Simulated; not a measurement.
MoHS₂: single-point calculation

- system: MoHS₂ (slab, 4 atoms in the cell)
- method: DFT, PBE, dispersion d3bj, plane waves, PAW, PAW set soft_1, spin-polarised

Figures and captions count atoms from 1; the log counts them from 0 in places.

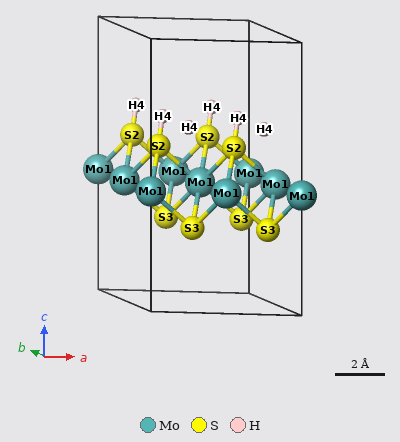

The structure as given in the input (ball-and-stick view of the 2 × 2 repeat of the cell, with the vacuum cut short, seen slightly off an axis; atoms are numbered from 1 in the order of the input).

**The input**
```yaml
crystal:
  lattice:
    - [3.1348195697, 0.0, 0.0]
    - [-1.5674097849, 2.7148333837, 0.0]
    - [0.0, 0.0, 18.7189726581]
  atoms:
    - { symbol: Mo, position: [0.0, 0.0, 0.2996684931] }
    - { symbol: S, position: [0.3333333333, 0.6666666667, 0.3856500455] }
    - { symbol: S, position: [0.6666666666, 0.3333333333, 0.2136869407] }
    - { symbol: H, position: [0.5, 1.0, 0.4439612377], spin: 1.0 }
basis:
  ecutrho_ratio: 12
kpoints:
  mp_grid: { grid: [9, 9, 1] }
hamiltonian:
  xc: pbe
  pseudopotentials: { kind: paw, paw: { folder: soft_1 } }
  dispersion: d3bj
scf:
  occupations: { method: gaussian, width: 0.1 }
output:
  forces: true
  eigenvalues: true
magnetization:
  spin_polarized: true
efield:
  axis: 3
  dipole_correction: true
  ramp_width: 0.04
```

Launched with:
```bash
dft run input.yaml --threads 1 --pin off --max-ram 3072MiB --backend cpu --events-out ev --progress --plain --runs-dir out
```

**What the program printed**
```
Engine: dft, x86_64-unknown-linux-gnu
Pseudopotentials: kind: paw
Pseudopotential: Mo, paw, valence charge 14, recommended cutoff 420 eV (normal), [file]
Pseudopotential: S, paw, valence charge 6, recommended cutoff 420 eV (normal), [file]
Pseudopotential: H, paw, valence charge 1, recommended cutoff 420 eV (normal), [file]
Functional definition: PBE
  parameter kappa = 0.804
  parameter beta = 0.06672455060314922
  exchange = pbe_x(kappa = kappa, mu = beta*pi^2/3)
  correlation = pbe_c(beta = beta)
Crystal: 4 atoms, lattice volume = 159.308 Å³
Basis set: ecut = 420 eV, 3075 PW (Γ), exchange–correlation on 80×80×450 points (8 copies of the dense FFT grid, shifted against one another)
Bands: 18, of which v1, the nominal top of the filled ones, is band 14 counted from 1 (13 counted from 0)
Symmetry: 2 space group operations
k-points: 25 of 81 (time reversal used)
Non-local potential: Mo, projectors of the file, l = 0: 3, l = 1: 2, l = 2: 2, l = 3: 1
Non-local potential: S, projectors of the file, l = 0: 2, l = 1: 2, l = 2: 1
Non-local potential: H, projectors of the file, l = 0: 2, l = 1: 1
PAW form: soft (Blöchl's): semilocal exchange-correlation on the pseudo side does not see the compensation charge
PAW one-centre angular grid: Mo, 590 points (default); XC on 64 Gauss nodes
PAW one-centre angular grid: S, 110 points (default); XC on 64 Gauss nodes
PAW one-centre angular grid: H, 110 points (default); XC on 64 Gauss nodes
Initial density: superposition of atomic densities (neutral atoms: chi_scale 0, normalization atom)
Starting moments: Σ|m| = 1 μB on 1 of 4 sites
Initial wavefunctions: pseudopotential atomic-orbital guess
Functional: x = pbe(κ = 0.804, μ = 0.2195149727645171), c = pbe(β = 0.06672455060314922)
SCF iter   1: F=—  HF=-6778.681037 eV  |F-HF|=—  |Δ(HF+E_count)|=         —  Δρ=2.84e-2 (↑2.56e-2 ↓2.84e-2)  dr2=6.29e0  dr2_m=1.95e-1  M=0.247 μB ∫|m|=0.394 μB  β_m=0.30  ethr=3.10e-3  p=-0.000 e·Å  D=-3.72e-8 V/Å  ΔV_dip=0.00 eV  dr2_dipole=3.33e-1  V_vac-E_F(+/−)=5.38/5.38 eV  ⟨swp⟩=10.9  Hψ=7152  notcnv=0
efield: sawtooth ramp at fractional position 0.8088 (placed from the atoms, in the widest stretch of the axis that holds none; the zero of the levels goes with the place), width 0.0400; the density the first Hamiltonian is built on has a dipole p = -0.000 e·Å; the dipole correction subtracts the counter field D = -3.72e-8 V/Å, which shifts the + side's vacuum level by +0.00 eV against the − side's; the planar-averaged density in the ramp window peaks in size at 4.8e-8 e/Å³
preconditioner: auto → none  [insulator: Δε(μ)=0.111 eV  Ē_g=9.323 eV  σ=0.100 eV  W_gap=0.57  n_scr=12 (ndim 8)  ℏωp=12.8 eV  f_vac=0.604  D(μ)=0.96/eV (n_scr^D=6)  ε∞_Penn≈2.9]
SCF iter   2: F=—  HF=-6778.858879 eV  |F-HF|=—  |Δ(HF+E_count)|=   1.78e-1  Δρ=2.25e-2 (↑1.77e-2 ↓2.25e-2)  dr2=1.37e1  dr2_m=1.36e-1  M=0.212 μB ∫|m|=0.325 μB  β_m=0.30  ethr=3.10e-3  p=0.230 e·Å  D=2.61e-1 V/Å  ΔV_dip=-4.88 eV  dr2_dipole=3.16e0  V_vac-E_F(+/−)=3.70/8.58 eV  ⟨swp⟩=4.3  Hψ=2783  notcnv=0  defer=15  κ⁻¹=1.0e0(r=1)
preconditioner: auto → LDOS  [metal: Δε(μ)=0.048 eV  Ē_g=8.393 eV  σ=0.100 eV  W_gap=0.26  n_scr=12 (ndim 8)  ℏωp=12.8 eV  f_vac=0.610  D(μ)=2.34/eV (n_scr^D=8)]
spin=Collinear: LDOS preconditioning applied to the charge; magnetization (m = ρ↑ − ρ↓) channel mixes plain (no charge-response kernel on spin).
SCF iter   3: F=—  HF=-6777.952283 eV  |F-HF|=—  |Δ(HF+E_count)|=   9.07e-1  Δρ=1.59e-2 (↑1.17e-2 ↓1.59e-2)  dr2=1.18e0  dr2_m=8.10e-2  M=0.142 μB ∫|m|=0.244 μB  β_m=0.30  ethr=3.10e-3  p=0.078 e·Å  D=8.84e-2 V/Å  ΔV_dip=-1.65 eV  dr2_dipole=4.23e-2  V_vac-E_F(+/−)=4.48/6.14 eV  ⟨swp⟩=4.4  Hψ=2532  notcnv=0  defer=10  κ⁻¹=4.2e-3(r=2)
SCF iter   4: F=—  HF=-6777.822551 eV  |F-HF|=—  |Δ(HF+E_count)|=   1.30e-1  Δρ=9.48e-3 (↑5.71e-3 ↓9.48e-3)  dr2=3.36e-1  dr2_m=5.12e-2  M=0.129 μB ∫|m|=0.206 μB  β_m=0.30  ethr=3.10e-3  p=0.082 e·Å  D=9.35e-2 V/Å  ΔV_dip=-1.75 eV  dr2_dipole=4.67e-2  V_vac-E_F(+/−)=3.98/5.73 eV  ⟨swp⟩=2.8  Hψ=1791  notcnv=0  defer=14  κ⁻¹=1.2e-3(r=3)
SCF iter   5: F=—  HF=-6777.844921 eV  |F-HF|=—  |Δ(HF+E_count)|=   2.24e-2  Δρ=6.00e-3 (↑4.50e-3 ↓6.00e-3)  dr2=8.11e-2  dr2_m=3.24e-2  M=0.108 μB ∫|m|=0.170 μB  β_m=0.30  ethr=1.24e-3  p=0.070 e·Å  D=8.01e-2 V/Å  ΔV_dip=-1.50 eV  dr2_dipole=1.09e-4  V_vac-E_F(+/−)=3.83/5.33 eV  ⟨swp⟩=2.1  Hψ=1092  notcnv=0  defer=14  κ⁻¹=1.8e-4(r=4)
SCF iter   6: F=—  HF=-6777.866039 eV  |F-HF|=—  |Δ(HF+E_count)|=   2.11e-2  Δρ=3.86e-3 (↑3.85e-3 ↓3.86e-3)  dr2=5.47e-3  dr2_m=2.00e-2  M=0.097 μB ∫|m|=0.147 μB  β_m=0.30  ethr=3.00e-4  p=0.077 e·Å  D=8.71e-2 V/Å  ΔV_dip=-1.63 eV  dr2_dipole=3.39e-5  V_vac-E_F(+/−)=3.69/5.32 eV  ⟨swp⟩=2.0  Hψ=1374  notcnv=0  defer=12  κ⁻¹=1.7e-5(r=5)
SCF iter   7: F=—  HF=-6777.881825 eV  |F-HF|=—  |Δ(HF+E_count)|=   1.58e-2  Δρ=3.11e-3 (↑2.75e-3 ↓3.11e-3)  dr2=2.20e-3  dr2_m=1.24e-2  M=0.086 μB ∫|m|=0.128 μB  β_m=0.50  ethr=2.03e-5  p=0.079 e·Å  D=9.02e-2 V/Å  ΔV_dip=-1.69 eV  dr2_dipole=4.99e-4  V_vac-E_F(+/−)=3.69/5.38 eV  ⟨swp⟩=2.1  Hψ=1392  notcnv=0  defer=11
Mixer restart at iter 7: flushing history
spin-set hold released at iteration 7 (site moments contracting): the magnetisation degrees of freedom join the quasi-Newton model from the next iteration; the mixer history was flushed
SCF iter   8: F=—  HF=-6777.896341 eV  |F-HF|=—  |Δ(HF+E_count)|=   1.45e-2  Δρ=2.16e-3 (↑1.72e-3 ↓2.16e-3)  dr2=2.46e-3  dr2_m=5.42e-3  M=0.069 μB ∫|m|=0.099 μB  β_m=0.60  ethr=8.17e-6  p=0.079 e·Å  D=8.99e-2 V/Å  ΔV_dip=-1.68 eV  dr2_dipole=5.91e-4  V_vac-E_F(+/−)=3.70/5.38 eV  ⟨swp⟩=2.1  Hψ=1449  notcnv=0  defer=10
density mixer auto → msr1: a metal under ldos (density of states about μ 0.94 of a free-electron gas's, 12 screened modes)
SCF iter   9: F=—  HF=-6777.908230 eV  |F-HF|=—  |Δ(HF+E_count)|=   1.19e-2  Δρ=3.96e-4 (↑3.31e-4 ↓3.96e-4)  dr2=6.41e-4  dr2_m=1.57e-4  M=0.023 μB ∫|m|=0.032 μB  β_m=0.80  ethr=8.17e-6  p=0.077 e·Å  D=8.80e-2 V/Å  ΔV_dip=-1.65 eV  dr2_dipole=1.42e-4  V_vac-E_F(+/−)=3.73/5.38 eV  ⟨swp⟩=3.0  Hψ=1682  notcnv=0  defer=10
SCF iter  10: F=—  HF=-6777.908731 eV  |F-HF|=—  |Δ(HF+E_count)|=   5.00e-4  Δρ=9.98e-5 (↑8.48e-5 ↓9.98e-5)  dr2=1.30e-5  dr2_m=1.07e-5  M=0.007 μB ∫|m|=0.009 μB  β_m=0.88  ethr=2.37e-6  p=0.077 e·Å  D=8.69e-2 V/Å  ΔV_dip=-1.63 eV  dr2_dipole=2.59e-6  V_vac-E_F(+/−)=3.75/5.38 eV  ⟨swp⟩=2.0  Hψ=1438  notcnv=0  defer=10
SCF iter  11: F=—  HF=-6777.908741 eV  |F-HF|=—  |Δ(HF+E_count)|=   9.78e-6  Δρ=4.66e-5 (↑4.66e-5 ↓3.25e-5)  dr2=3.12e-6  dr2_m=1.82e-6  M=0.003 μB ∫|m|=0.004 μB  β_m=0.87  ethr=4.82e-8  p=0.076 e·Å  D=8.67e-2 V/Å  ΔV_dip=-1.62 eV  dr2_dipole=2.28e-7  V_vac-E_F(+/−)=3.75/5.38 eV  ⟨swp⟩=3.4  Hψ=2039  notcnv=0  defer=10
SCF iter  12: F=—  HF=-6777.908743 eV  |F-HF|=—  |Δ(HF+E_count)|=   2.14e-6  Δρ=2.03e-5 (↑1.81e-5 ↓2.03e-5)  dr2=2.29e-7  dr2_m=4.98e-7  M=0.002 μB ∫|m|=0.002 μB  β_m=0.94  ethr=1.16e-8  p=0.076 e·Å  D=8.67e-2 V/Å  ΔV_dip=-1.62 eV  dr2_dipole=7.09e-9  V_vac-E_F(+/−)=3.75/5.38 eV  ⟨swp⟩=2.6  Hψ=1704  notcnv=0  defer=10
SCF iter  13: F=—  HF=-6777.908744 eV  |F-HF|=—  |Δ(HF+E_count)|=   8.93e-7  Δρ=7.36e-6 (↑7.36e-6 ↓6.26e-6)  dr2=1.65e-7  dr2_m=4.35e-8  M=0.000 μB ∫|m|=0.001 μB  β_m=0.87  ethr=3.70e-10  p=0.076 e·Å  D=8.67e-2 V/Å  ΔV_dip=-1.62 eV  dr2_dipole=2.67e-9  V_vac-E_F(+/−)=3.75/5.38 eV  ⟨swp⟩=11.4  Hψ=5510  notcnv=0
SCF iter  14: F=—  HF=-6777.908744 eV  |F-HF|=—  |Δ(HF+E_count)|=   2.53e-8  Δρ=2.02e-6 (↑1.92e-6 ↓2.02e-6)  dr2=1.73e-8  dr2_m=3.62e-9  M=0.000 μB ∫|m|=0.000 μB  β_m=0.86  ethr=3.70e-10  p=0.076 e·Å  D=8.67e-2 V/Å  ΔV_dip=-1.62 eV  dr2_dipole=2.44e-9  V_vac-E_F(+/−)=3.75/5.38 eV  ⟨swp⟩=3.0  Hψ=3745  notcnv=0
SCF iter  15: F=—  HF=-6777.908744 eV  |F-HF|=—  |Δ(HF+E_count)|=   4.49e-9  Δρ=5.32e-7 (↑5.32e-7 ↓5.16e-7)  dr2=1.02e-9  dr2_m=2.53e-10  M=0.000 μB ∫|m|=0.000 μB  β_m=0.84  ethr=6.39e-11  p=0.076 e·Å  D=8.67e-2 V/Å  ΔV_dip=-1.62 eV  dr2_dipole=5.51e-13  V_vac-E_F(+/−)=3.75/5.38 eV  ⟨swp⟩=4.3  Hψ=2955  notcnv=0
SCF iter  16: F=—  HF=-6777.908744 eV  |F-HF|=—  |Δ(HF+E_count)|=  4.57e-10  Δρ=1.82e-7 (↑1.82e-7 ↓1.71e-7)  dr2=1.48e-10  dr2_m=2.95e-11  M=-0.000 μB ∫|m|=0.000 μB  β_m=0.82  ethr=3.79e-12  p=0.076 e·Å  D=8.67e-2 V/Å  ΔV_dip=-1.62 eV  dr2_dipole=2.35e-11  V_vac-E_F(+/−)=3.75/5.38 eV  ⟨swp⟩=3.2  Hψ=2159  notcnv=0
SCF iter  17: F=-6777.908744 eV  HF=-6777.908744 eV  |F-HF|=1.82e-12  |Δ(HF+E_count)|=  3.64e-11  Δρ=6.67e-8 (↑6.40e-8 ↓6.67e-8)  dr2=7.99e-12  dr2_m=5.46e-12  M=-0.000 μB ∫|m|=0.000 μB  ethr=1.00e-12  p=0.076 e·Å  D=8.67e-2 V/Å  ΔV_dip=-1.62 eV  dr2_dipole=2.22e-12  V_vac-E_F(+/−)=3.75/5.38 eV  ⟨swp⟩=2.1  Hψ=1786  notcnv=0
SCF 1 converged in 17 iterations: F = -6777.908744 eV  dr2 = 7.99e-12
  greatest PAW one-centre occupation: 0.999 electrons in one spin orbital (limit 2), on the Mo atom at site 0 (counted from 0), in its partial waves of l = 0
```

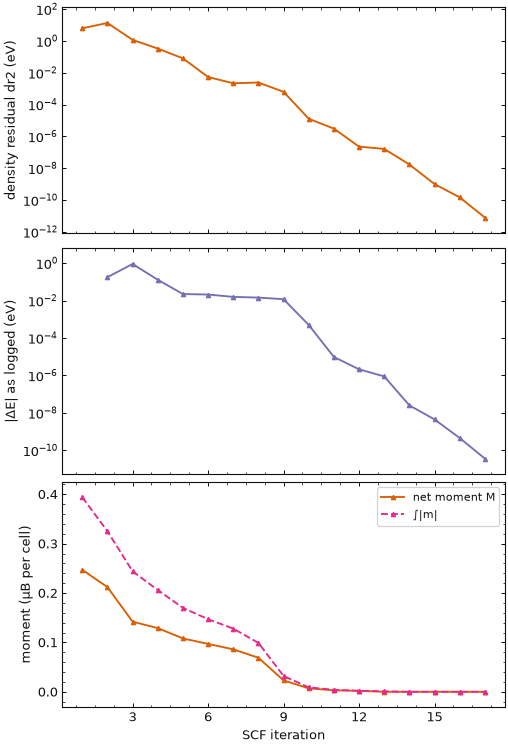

Convergence of the self-consistent field: density residual dr2, size of the energy change and magnetic moment against the SCF iteration. The residual comes down, with one marked jump up, by a factor of about 2, at step 2. The net moment goes from 0.2 to 0.0 μB per cell, and ∫|m| falls to zero.

```
WARN: the starting moments were not kept: the SCF closed with an absolute magnetisation of 4.6e-6 μB, where they sum to 1 μB in size (1 site). That is at most 0.1 of that sum. Measured as dr2_m measures the in/out step, that magnetisation stands 3.6e-12 eV from none, at or under the dr2_threshold of 1.0e-7 eV: it is no larger than a step whose dr2_m would equal this threshold. The system may hold no moment; this SCF shows only that its start led to no more than that. To try another start: raise the starting moments (crystal.atoms[].spin, magnetization.per_species, magnetization.initial_magnetization, or on a non-collinear deck that types none of these the spinor_matrix: blocks that start its atoms; where the total moment is fixed, keep their sum and leave initial_magnetization as it is; typed ones take the place of any that the run laid by itself, positive ones on a crystal's lanthanoids without a Hubbard term where scf.initial_density.shell_occupations: [] is typed) or, if the notice of its spin-set hold's release reads "site moments contracting" or "site moments show no strong build", lengthen the hold (scf.mixing.spin_hold: { on: { confirm: 4 } }). Each may lead to a state that holds a moment. A second SCF, from the converged charge density, with the starting moments and any scf.initial_density.shell_occupations laid on it anew, would have followed, and was not run: the deck does not ask for one (magnetization.retry_lost_moments is false, the default). To let it run, set magnetization.retry_lost_moments: true and run the deck again, where that key's refused combinations let it; where memory then withholds it, that run's warning says so.
SCF converged after 17 iterations
Magnetization: -0.0000 μB (13.5000 up, 13.5000 down)
Absolute magnetization: 0.0000 μB (∫|ρ↑−ρ↓|, with the PAW one-centre terms)
Spin contamination: 0.0000 ħ² per cell (⟨S²⟩ above its minimum at these occupations)
Per-site moments (μB) at R_I (Å): [(6.637846529669208e-7, 0.9990801224252962), (4.860786584205717e-8, 0.5848709827535018), (1.2717884123733e-7, 0.9990801224252962), (-5.980096003184182e-7, 0.5848709827535018)]
Free energy (F): -6777.908744 eV
Harris-Foulkes:  -6777.908744 eV  (|F-HF|=1.82e-12)
Internal energy: -6777.897925 eV  (E = F + TS)
E sigma→0 (E₀):  -6777.903334 eV
Entropy (-TS):   -0.010819 eV (-2.705 meV/atom)
Fermi energy:    0.909591 eV
Dipole field:    D = 0.086695 V/Å  (p = 0.076326 e·Å, saw-weighted, corrected)
Work function:   Φ+ = 3.7538 eV   Φ− = 5.3767 eV
Levels:          The Fermi level and band energies are counted from a zero that moves with the ramp; work functions are not
--- Per-component energies (eV) ---
  E_band       = -425.996772
  E_kinetic    = 650.354005
  E_local      = -15318.618763  (includes V_loc(G=0)·N_el)
  E_nonlocal   = 218.170746
  E_hartree    = 7300.175481
  E_xc         = -363.601682
  E_vxc        = -397.622013  (∫ρ·V_xc dr)
  E_paw        = -4429.538012  (= ΣΔE_a)
  E_vpaw       = -179.681699  (= ΣTr[D̂ρ^β])
  E_aug_tail   = 0.000001  (compensation charges beyond the density's cutoff)
  E_efield     = 0.003309  (sawtooth field / dipole correction)
  E_vefield    = 1.049955  (∫n·V_field dr)
  E_ewald      = 5166.217997
  E_disp       = -1.061004  (pairwise vdW)
  E_smearing   = -0.010819  (= −TS)
  E_closure    = -0.000000  (closes the sum)
  Σ components = -6777.908744   (vs F -6777.908744, Δ=0.00e0)
--- Forces (eV/Å), atoms counted from 1 ---
  atom   1  Mo     0.00000000    -1.31509555    -1.35475877
  atom   2  S     -0.00000000     0.78582132     1.08639896
  atom   3  S     -0.00000000     0.46473441     0.26806069
  atom   4  H     -0.00000000     0.06453826     0.00031099
  max |Σ_I F_I| component: 1.19e-5 eV/Å
--- Band table (eV; the first three rows and the last of 50) ---
  k-point 0 ↑: bands = ["-60.5595", "-34.6998", "-34.5126", "-34.4617", "-14.8699", "-13.1003", "-6.9737", "-3.6873", "-2.7052", "-2.6898", "-0.6269", "0.2103", "0.2156", "0.4454", "0.7331", "3.2403", "3.6618", "4.1063"]
  k-point 1 ↑: bands = ["-60.5542", "-34.6897", "-34.5243", "-34.5132", "-14.6992", "-12.9828", "-6.8493", "-4.0199", "-2.6200", "-2.5908", "-1.0070", "-0.4189", "-0.4036", "0.6170", "1.3180", "2.8805", "3.8700", "4.0273"]
  k-point 2 ↑: bands = ["-60.5407", "-34.6667", "-34.6393", "-34.5538", "-14.2390", "-12.6517", "-6.6735", "-4.4299", "-3.2347", "-2.5816", "-1.8826", "-0.8616", "-0.4915", "0.2775", "1.7583", "2.6307", "4.0265", "4.6737"]
  k-point 24 ↓: bands = ["-60.5185", "-34.8424", "-34.6208", "-34.6090", "-13.4772", "-11.9505", "-6.2453", "-4.9849", "-4.2748", "-3.5890", "-2.9604", "-2.1055", "0.0111", "0.7492", "2.5258", "2.8575", "4.6713", "5.6094"]
```

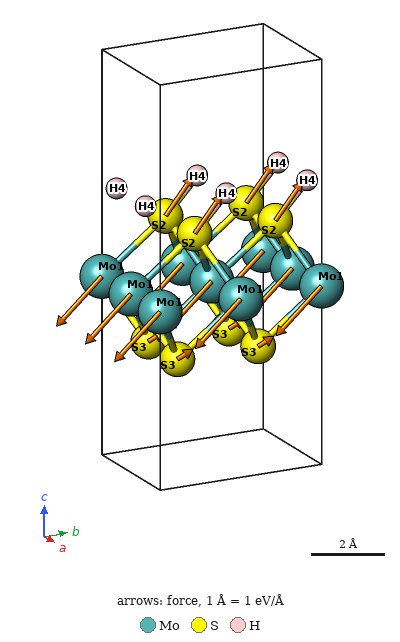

Forces on the atoms as orange arrows (ball-and-stick view of the 2 × 2 repeat of the cell, with the vacuum cut short, seen slightly off an axis; atoms are numbered from 1 in the order of the input); the smallest are left out. The largest act on Mo1 (1.89 eV/Å); S2 (1.34 eV/Å). The geometry is not a stationary point of this energy.

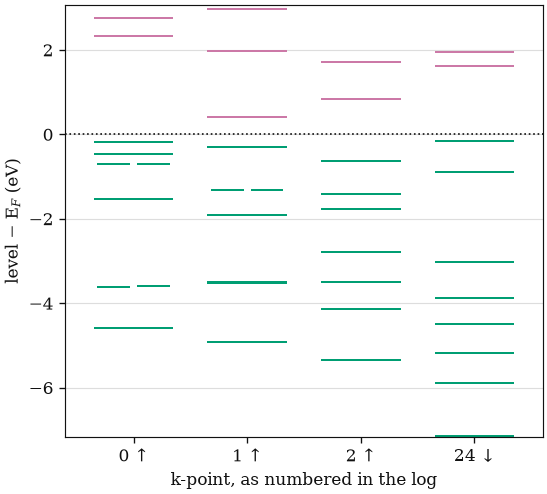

Kohn–Sham levels near the Fermi level (dotted) at the few k-points that the log prints; levels within 0.02 eV of each other stand side by side. The system is metallic on the full mesh.

**Results in brief**

```tsv
quantity	value
outcome	converged
electrons treated	27
free energy	−6777.9087 eV
Fermi energy	0.910 eV
gap on the k-point mesh	none (metallic)
net moment of the cell	0.00 μB
integrated absolute moment	0.00 μB
largest force (length of the vector)	1.888 eV/Å
hardware	1 thread of Intel Xeon @ 2.50GHz (Skylake/Cascade Lake), 32 GiB of memory available, shared host
wall time	36 s
peak memory	0.82 GiB
```

Settings chosen away from the usual ones: basis.ecutrho_ratio set to 12; basis.ecutwfc removed. Warnings of the run: some starting moments were not kept.
